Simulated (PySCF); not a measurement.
```yaml
atoms:
  - { symbol: C, position_ang: [2.5694, -0.4721, 0.0177] }
  - { symbol: C, position_ang: [1.1553, -0.0083, 0.0851] }
  - { symbol: C, position_ang: [0.1729, -0.6503, 0.7074] }
  - { symbol: C, position_ang: [-1.1962, -0.0430, 0.6449] }
  - { symbol: C, position_ang: [-2.1572, -0.9521, -0.1302] }
  - { symbol: N, position_ang: [-1.0444, 1.2495, 0.0129] }
  - { symbol: Si, position_ang: [0.4798, 1.5587, -0.7044] }
  - { symbol: H, position_ang: [2.8682, -0.6061, -1.0217] }
  - { symbol: H, position_ang: [3.2302, 0.2774, 0.4520] }
  - { symbol: H, position_ang: [2.7086, -1.4132, 0.5482] }
  - { symbol: H, position_ang: [0.2876, -1.5846, 1.2405] }
  - { symbol: H, position_ang: [-1.5928, 0.0930, 1.6646] }
  - { symbol: H, position_ang: [-1.7872, -1.0867, -1.1441] }
  - { symbol: H, position_ang: [-3.1500, -0.5084, -0.1739] }
  - { symbol: H, position_ang: [-2.2315, -1.9241, 0.3513] }
  - { symbol: H, position_ang: [-1.9068, 1.7289, -0.1785] }
  - { symbol: H, position_ang: [1.0507, 2.8148, -0.2080] }
  - { symbol: H, position_ang: [0.5345, 1.5330, -2.1757] }
```

Geometry: GFN2-xTB.

Theory: B3LYP/def2-SVPD, SCF density, gas phase in PySCF 2.14.0.

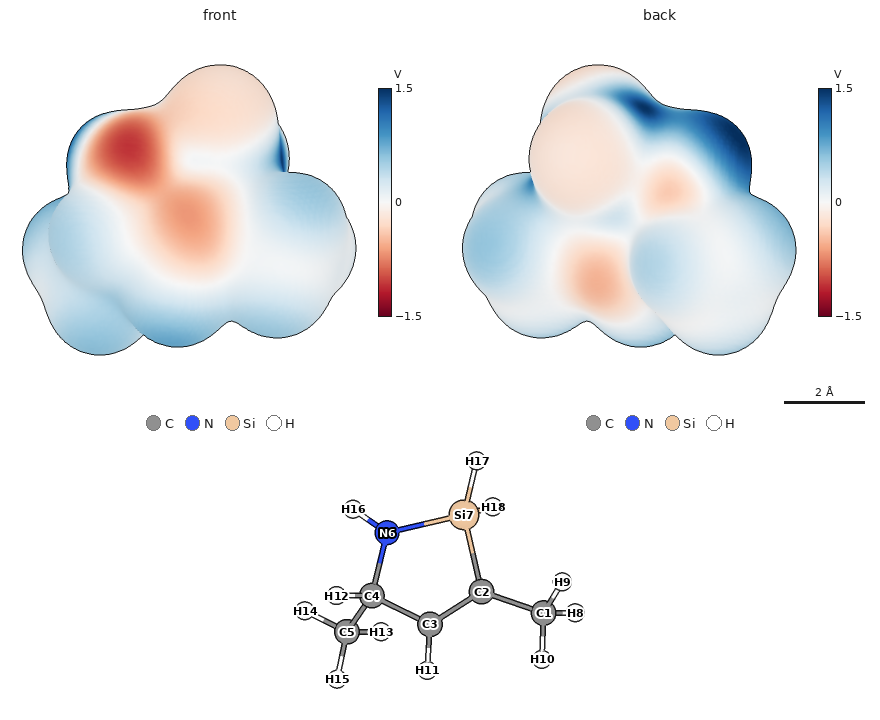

C5H11NSi (SMILES CC1=C[C@H](C)N[SiH2]1). The molecular electrostatic potential painted on the density surface at 0.002 e/bohr³, seen from the front and from behind; red is negative and blue positive. The bare structure is drawn below in the same view.

Q: Where is the surface potential most negative and most positive?

A: The most negative region (about −1.0 V, or −23 kcal/mol for a unit charge) lies over N6, the most positive (about +1.5 V, or +35 kcal/mol for a unit charge) over Si7 and H16. N6 is a likely acceptor of a hydrogen bond.

Q: How polar is the molecule by this calculation?

A: Its dipole moment is 0.77 D.

Cost: the TDDFT B3LYP/def2-SVPD run behind this (18 atoms in its input) took 45 s on one thread of Arm Neoverse V2, with a peak memory of 0.87 GiB. The host was shared with other jobs, which can slow a run.
